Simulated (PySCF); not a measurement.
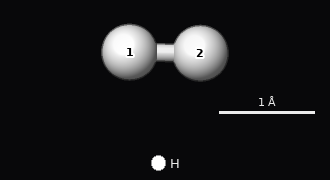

Figure 1. The structure as given in the input (ball-and-stick view, seen at a tilt; atoms are numbered from 1 in the order of the input). Bond lengths as drawn: H–H 0.75 Å.

## Geometry relaxation, with input and output: H$_{2}$

The run: geometry relaxation of H$_{2}$. Method and program: RKS PBE0-D4/def2-TZVP, density fitting (PySCF 2.14.0).

The input:
```python
import json, numpy as np
from pyscf import gto, scf, dft, mp, cc
EV, BOHR = 27.211386245988, 0.529177210903
mol = gto.M(atom="""
H -0.476953 2.148681 0.978203
H -0.884172 2.753442 1.143528
""", basis="def2-tzvp", charge=0, spin=0, max_memory=8670, verbose=0)
def mean_field(mol, dm=None):
    mf = dft.RKS(mol, xc="pbe0").density_fit()
    mf.conv_tol = 1e-9; mf.grids.level = 4
    mf.kernel(dm0=dm)
    if not mf.converged: mf = mf.newton().run(mf.mo_coeff, mf.mo_occ)
    assert mf.converged
    return mf
def d4(mol):
    from pyscf.dispersion.dftd4 import DFTD4Dispersion
    real = gto.M(atom=[(mol.atom_pure_symbol(i), mol.atom_coord(i)) for i in range(2)], unit='B', charge=mol.charge, spin=None, basis='def2-svp', verbose=0)
    r = DFTD4Dispersion(real, xc="pbe0", atm=True).get_dispersion(grad=True); return r["energy"], r["gradient"]
def energy_and_gradient(mol, dm=None):
    mf = mean_field(mol, dm); e, g = d4(mol)
    return mf, (mf.e_tot + e) * EV, (mf.nuc_grad_method().kernel()[:2] + g) * EV / BOHR
out = {}
# rational-function steps on a BFGS-updated Hessian; the first Hessian (eV/A^2) comes from GFN2-xTB
H = np.load("h0.npy"); x = mol.atom_coords(unit="A").ravel(); dm = old = None; trust = 0.2; steps = []
for it in range(90):
    mol.set_geom_(x.reshape(-1, 3), unit="A"); mf, e, g = energy_and_gradient(mol, dm); g = g.ravel(); dm = mf.make_rdm1()
    print(f"relax step {it + 1}: E = {e:.6f} eV, largest force component {abs(g).max():.4f} eV/A", flush=True); steps.append([e, x.reshape(-1, 3).tolist(), (-g).reshape(-1, 3).tolist()])
    if abs(g).max() < 0.008: out['converged'] = True; break
    if old is not None:
        s, z = x - old[0], g - old[1]
        if s @ z > 1e-8: H = H + np.outer(z, z) / (s @ z) - np.outer(H @ s, H @ s) / (s @ H @ s)
        trust = max(0.03, trust / 2) if e > old[2] + 1e-4 else min(0.35, trust * 1.3)
    w, V = np.linalg.eigh(H); w = np.maximum(abs(w), 0.08); f = V.T @ g; M = np.diag(np.append(w, 0.0)); M[-1, :-1] = M[:-1, -1] = f
    dx = V @ (-f / (w - np.linalg.eigvalsh(M)[0])); big = np.linalg.norm(dx.reshape(-1, 3), axis=1).max(); dx *= min(1, trust / big)
    old = (x, g, e); x = x + dx
out.update(energy=e, forces=steps[-1][2], positions=steps[-1][1], steps=steps)
out['s2'] = mf.spin_square()[0]; out['nelec'] = mol.nelec
print(f"Total energy {out['energy']:.6f} eV, <S^2> {out['s2']:.4f}")
json.dump(out, open("out.json", "w"), default=float)
```

Launch command:
```bash
OMP_NUM_THREADS=4 python run.py
```

What the program printed:
```
relax step 1: E = -31.790756 eV, largest force component 0.0453 eV/A
relax step 2: E = -31.790799 eV, largest force component 0.0058 eV/A
Total energy -31.790799 eV, <S^2> 0.0000
```

Trajectory as extended XYZ (Å, eV, eV/Å), 2 frames, from step=1 to step=2:
```
2
Properties=species:S:1:pos:R:3:forces:R:3 step=1 energy=-31.79076
H    -0.4770    2.1487    0.9782   -0.0305   0.0453   0.0124
H    -0.8842    2.7534    1.1435    0.0305  -0.0453  -0.0124
2
Properties=species:S:1:pos:R:3:forces:R:3 step=2 energy=-31.79080
H    -0.4774    2.1494    0.9784    0.0039  -0.0058  -0.0016
H    -0.8837    2.7527    1.1433   -0.0039   0.0058   0.0016
```

Results in brief:

```csv
quantity,value
outcome,converged
total energy,−31.7908 eV
largest force (length of the vector) at the end,0.007 eV/Å
hardware,"4 threads of Arm Neoverse V2, 23 GiB of memory available, shared host"
wall time,0.9 s (CPU time 1.1 s)
peak memory,0.17 GiB
```
